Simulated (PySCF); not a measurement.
```xyz
15
charge 0, multiplicity 1
C    -2.4953   -0.0643    0.5329
Si   -1.2619    0.6332   -0.7324
Si    0.7470   -0.5092   -0.6034
O     0.3376   -1.8530    0.2299
Ge    2.5096    0.5912    0.5072
H    -3.4474    0.4580    0.5073
H    -2.6821   -1.1191    0.3471
H    -2.0983    0.0245    1.5398
H    -1.8353    0.5332   -2.0835
H    -1.1057    2.0732   -0.4622
H     1.3231   -0.9473   -1.8899
H     0.9761   -2.5071    0.5027
H     3.8119    0.6987   -0.2403
H     2.9527   -0.0243    1.8128
H     2.2636    2.0203    0.9016
```

Geometry: an image of a reaction path computed with GFN2-xTB, not a minimum.

What structure does this define?

The molecule is CH₁₀GeOSi₂. SMILES: `C[SiH2][Si@H](O)[GeH3]`. Among its groups: Si–H bond, Si–O bond. Coordination: 1 C tetrahedral; 2 Si tetrahedral; 1 O bent; 1 Ge tetrahedral.

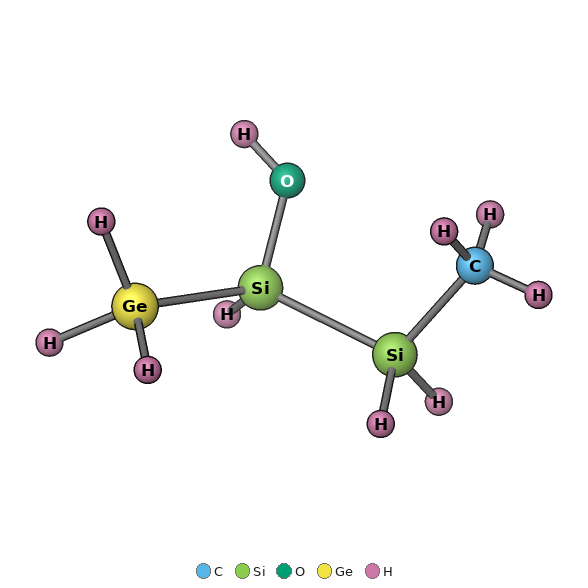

Timing: the PBE0/pcSseg-1 NMR shielding run behind this (15 atoms in its input) took 35 s (wall time) on one thread of Intel Xeon Platinum 8488C, with a peak memory of 1 GiB. The host was shared with other jobs.
